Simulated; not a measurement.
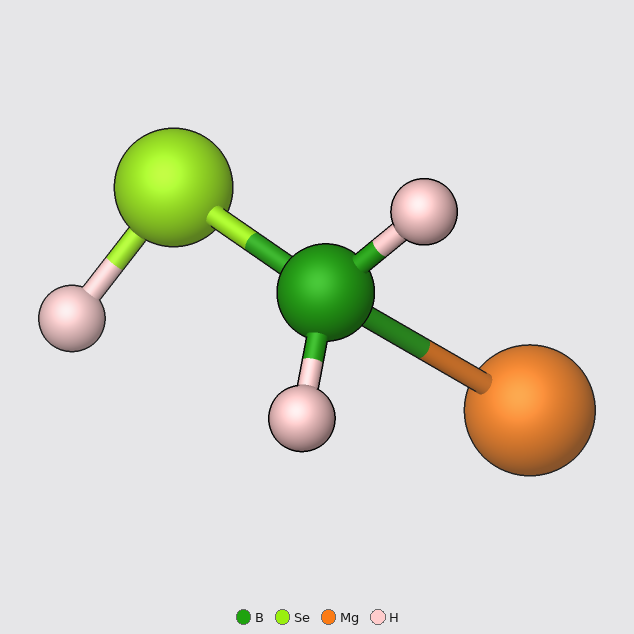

The computed structure is the end point of a PBE-D4/def2-SVP optimisation. No frequency run is at hand to confirm it as a minimum.

Describe the molecule.

The molecule is BH3MgSe. The point group is C1. Coordination, clear cases only: 1 Se bent.

The run behind this (6 atoms in its input) took 29 s (wall time) on 2 threads of Arm Neoverse V2. The host was shared, so the time is rough. The program was a development build.
